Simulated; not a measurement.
## Run report: PtB3, single-point calculation

- system: PtB3 (Pm-3m, 8 atoms in the cell)
- method: DFT PBE, scalar-relativistic, plane waves, PAW, no spin polarisation

The structure was made by swapping elements on the sites of another compound; it need not be a known phase. It belongs to a series of runs on one base structure; here: Cu3Au (L1_2) type (Pm-3m, No. 221); cell x2.

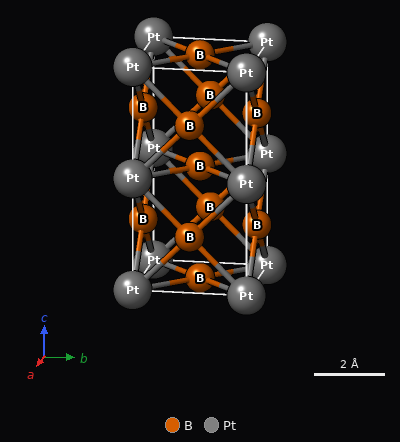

Fig. 1: The structure (ball-and-stick view of the cell of the calculation, seen slightly off an axis).

## Summary

- outcome: converged
- space group (tolerance 0.01 Å): Pm-3m (221)
- electrons treated: 54
- free energy: −25970.4054 eV
- Fermi energy: 17.553 eV
- gap on the k-point mesh: none (metallic)
- pressure: 0.11 GPa
- largest force (length of the vector): under 0.001 eV/Å
- hardware: 1 thread of Arm Neoverse V1, 24 GiB of memory available, shared host
- wall time: 5.3 s
- peak memory: 0.36 GiB

Spin–orbit coupling is left out, which matters for Pt.

## The input
```yaml
crystal:
  lattice:
    - [3.3146901219, 0.0, 0.0]
    - [0.0, 3.3146901219, 0.0]
    - [0.0, 0.0, 6.6293802439]
  atoms:
    - { symbol: B, position: [1.0, 0.5, 0.25] }
    - { symbol: B, position: [1.0, 0.5, 0.75] }
    - { symbol: B, position: [0.5, 0.0, 0.25] }
    - { symbol: B, position: [0.5, 0.0, 0.75] }
    - { symbol: B, position: [0.5, 0.5, 0.5] }
    - { symbol: B, position: [0.5, 0.5, 1.0] }
    - { symbol: Pt, position: [0.0, 0.0, 0.5] }
    - { symbol: Pt, position: [0.0, 1.0, 1.0] }
basis:
  ecutwfc: 420
kpoints:
  mp_grid: { grid: [8, 8, 4] }
hamiltonian:
  xc: pbe
scf:
  occupations: { method: gaussian, width: 0.1 }
output:
  forces: true
  stress: true
  eigenvalues: true
```

Launched with:
```bash
dft run input.yaml --threads 1 --pin off --max-ram 2560MiB --backend cpu --events-out ev --progress --plain --runs-dir out
```

## The program's output
```
Engine: dft, aarch64-unknown-linux-gnu
Pseudopotentials: kind: paw
Pseudopotential: B, paw, valence charge 3, recommended cutoff 420 eV (normal), B.paw
Pseudopotential: Pt, paw, valence charge 18, recommended cutoff 420 eV (normal), Pt.paw
Functional definition: PBE
  parameter kappa = 0.804
  parameter beta = 0.06672455060314922
  exchange = pbe_x(kappa = kappa, mu = beta*pi^2/3)
  correlation = pbe_c(beta = beta)
Crystal: 8 atoms, lattice volume = 72.838 Å³
Basis set: ecut = 420 eV, 1447 PW (Γ), exchange–correlation on 48×48×90 points (8 copies of the dense FFT grid, shifted against one another)
Bands: 35, of which v1, the nominal top of the filled ones, is band 27 counted from 1 (26 counted from 0)
Symmetry: 32 space group operations
Space group: Pm-3m (ITA 221), of the structure as read, at distance tolerance 4.2e-5 Å
k-points: 45 of 256
Non-local potential: B, projectors of the file, l = 0: 2, l = 1: 2, l = 2: 1
Non-local potential: Pt, projectors of the file, l = 0: 3, l = 1: 2, l = 2: 2, l = 3: 1
PAW form: soft (Blöchl's): semilocal exchange-correlation on the pseudo side does not see the compensation charge
PAW one-centre angular grid: B, 110 points (default); XC on 64 Gauss nodes
PAW one-centre angular grid: Pt, 590 points (default); XC on 64 Gauss nodes
Initial density: superposition of atomic densities (neutral atoms: chi_scale 0, normalization atom), corrected by the library's trained network
Initial wavefunctions: pseudopotential atomic-orbital guess
Functional: x = pbe(κ = 0.804, μ = 0.2195149727645171), c = pbe(β = 0.06672455060314922)
SCF iter   1: F=—  HF=-25970.405232 eV  |F-HF|=—  |Δ(HF+E_count)|=         —  Δρ=6.39e-3  dr2=7.07e-3  ethr=1.77e-3  ⟨swp⟩=5.0  Hψ=6086  notcnv=0
preconditioner: auto → Kerker (q_TF=auto, 2.596 Å⁻¹)  [metal: Δε(μ)=0.008 eV  Ē_g=8.836 eV  σ=0.100 eV  W_gap=0.05  n_scr=16 (ndim 8)  ℏωp=26.8 eV  f_vac=0.000  D(μ)=5.68/eV (n_scr^D=54)]
SCF iter   2: F=—  HF=-25970.405503 eV  |F-HF|=—  |Δ(HF+E_count)|=   2.72e-4  Δρ=3.50e-3  dr2=2.51e-3  ethr=1.31e-5  ⟨swp⟩=1.6  Hψ=2026  notcnv=0
SCF iter   3: F=—  HF=-25970.405405 eV  |F-HF|=—  |Δ(HF+E_count)|=   9.85e-5  Δρ=2.67e-4  dr2=3.63e-5  ethr=4.64e-6  ⟨swp⟩=2.2  Hψ=2674  notcnv=0
SCF iter   4: F=—  HF=-25970.405409 eV  |F-HF|=—  |Δ(HF+E_count)|=   4.25e-6  Δρ=7.06e-5  dr2=3.01e-6  ethr=6.71e-8  ⟨swp⟩=1.8  Hψ=1784  notcnv=0
iter 5 did not close the SCF: its close was put off for the readings that it lacked (scf_convergence_deferred on its scf_iter line)
SCF iter   5: F=-25970.405408 eV  HF=-25970.405408 eV  |F-HF|=3.12e-9  |Δ(HF+E_count)|=   5.75e-7  Δρ=1.19e-5  dr2=7.69e-8  ethr=5.57e-9  ⟨swp⟩=1.9  Hψ=1854  notcnv=0
SCF iter   6: F=-25970.405408 eV  HF=-25970.405408 eV  |F-HF|=1.60e-10  |Δ(HF+E_count)|=   1.23e-8  Δρ=2.22e-6  dr2=2.42e-9  ethr=1.42e-10  ⟨swp⟩=5.4  Hψ=5544  notcnv=0
SCF 1 converged in 6 iterations: F = -25970.405408 eV  dr2 = 2.42e-9
  greatest PAW one-centre occupation: 1.000 electrons in one spin orbital (limit 2), on the Pt atom at site 7 (counted from 0), in its partial waves of l = 0
SCF converged after 6 iterations
Free energy (F): -25970.405408 eV
Harris-Foulkes:  -25970.405408 eV  (|F-HF|=1.60e-10)
Internal energy: -25970.376767 eV  (E = F + TS)
E sigma→0 (E₀):  -25970.391088 eV
Entropy (-TS):   -0.028641 eV (-3.580 meV/atom)
Fermi energy:    17.553140 eV
--- Per-component energies (eV) ---
  E_band       = -364.313120
  E_kinetic    = 1542.934328
  E_local      = -4263.404979  (includes V_loc(G=0)·N_el)
  E_nonlocal   = 467.861823
  E_hartree    = 1654.645494
  E_xc         = -711.875335
  E_vxc        = -829.330909  (∫ρ·V_xc dr)
  E_paw        = -19377.635506  (= ΣΔE_a)
  E_vpaw       = -591.663961  (= ΣTr[D̂ρ^β])
  E_aug_tail   = 0.000428  (compensation charges beyond the density's cutoff)
  E_ewald      = -5282.903019
  E_smearing   = -0.028641  (= −TS)
  E_closure    = 0.000000  (closes the sum)
  Σ components = -25970.405408   (vs F -25970.405408, Δ=0.00e0)
--- Forces (eV/Å), atoms counted from 1 ---
  atom   1  B      0.00000000     0.00000000     0.00000000
  atom   2  B      0.00000000     0.00000000     0.00000000
  atom   3  B      0.00000000     0.00000000     0.00000000
  atom   4  B      0.00000000     0.00000000     0.00000000
  atom   5  B      0.00000000    -0.00000000     0.00000000
  atom   6  B     -0.00000000    -0.00000000     0.00000000
  atom   7  Pt    -0.00000000    -0.00000000     0.00000000
  atom   8  Pt     0.00000000    -0.00000000     0.00000000
  max |Σ_I F_I| component: 1.90e-29 eV/Å
--- Stress (GPa, compression-positive) ---
        0.113888       0.000000       0.000000
        0.000000       0.113888       0.000000
        0.000000       0.000000       0.113884
  P = ⅓ Tr σ = 0.1139 GPa (1.139 kbar)
--- Band table (eV; the first three rows and the last of 45) ---
  k-point 0: bands = ["-83.1126", "-83.1119", "-37.3896", "-37.3547", "-37.3547", "-37.3547", "-37.3514", "-37.3514", "1.9079", "4.8237", "5.2093", "9.2684", "9.2684", "9.6559", "9.9751", "9.9751", "12.5624", "12.5624", "12.5624", "12.6241", "12.6241", "12.6241", "12.6921", "13.3522", "16.5082", "16.6281", "16.6281", "18.7387", "18.7387", "19.0911", "19.8640", "19.8640", "19.8706", "19.8706", "19.8706"]
  k-point 1: bands = ["-83.1125", "-83.1120", "-37.3845", "-37.3598", "-37.3542", "-37.3542", "-37.3519", "-37.3519", "2.1191", "3.7166", "6.5152", "8.9900", "9.3197", "9.5928", "10.1630", "10.1630", "11.5504", "11.5504", "12.3880", "12.5810", "12.6728", "12.9958", "13.7221", "13.7221", "15.9696", "15.9696", "16.7824", "18.6278", "19.3963", "19.4050", "19.4050", "19.8899", "20.0720", "20.0720", "21.0665"]
  k-point 2: bands = ["-83.1123", "-83.1123", "-37.3722", "-37.3722", "-37.3531", "-37.3531", "-37.3531", "-37.3531", "2.7371", "2.7371", "7.9818", "7.9818", "9.4504", "9.4504", "10.7077", "10.7077", "10.7077", "10.7077", "12.4394", "12.4394", "12.6265", "12.6265", "14.8631", "14.8631", "14.8631", "14.8631", "17.5395", "17.5395", "19.7611", "19.7611", "20.1720", "20.1720", "20.1720", "20.1720", "22.0412"]
  k-point 44: bands = ["-83.1109", "-83.1109", "-37.3850", "-37.3850", "-37.3850", "-37.3850", "-37.3659", "-37.3659", "6.5242", "6.5242", "8.0485", "8.0485", "8.0485", "8.0485", "8.8493", "8.8493", "10.8833", "10.8833", "10.8833", "10.8833", "12.2392", "12.2392", "13.4825", "13.4825", "14.2055", "14.2055", "18.0693", "18.0693", "18.8436", "18.8436", "18.8436", "18.8436", "20.5872", "20.5872", "23.4596"]
```

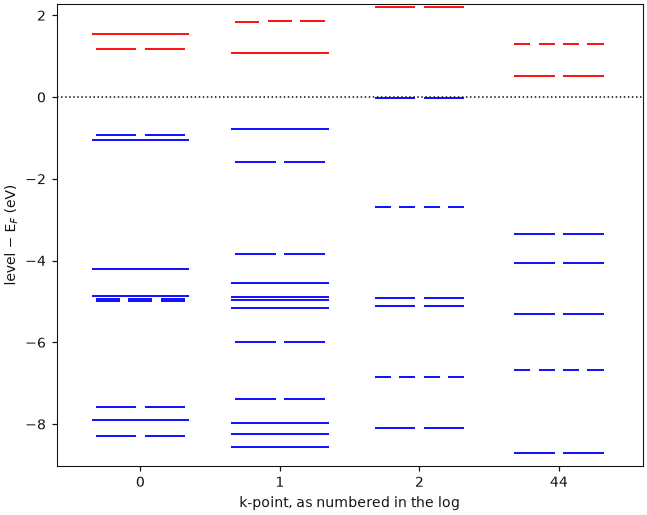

Fig. 2: Kohn–Sham levels near the Fermi level (dotted) at the few k-points that the log prints; levels within 0.02 eV of each other stand side by side. The system is metallic on the full mesh.
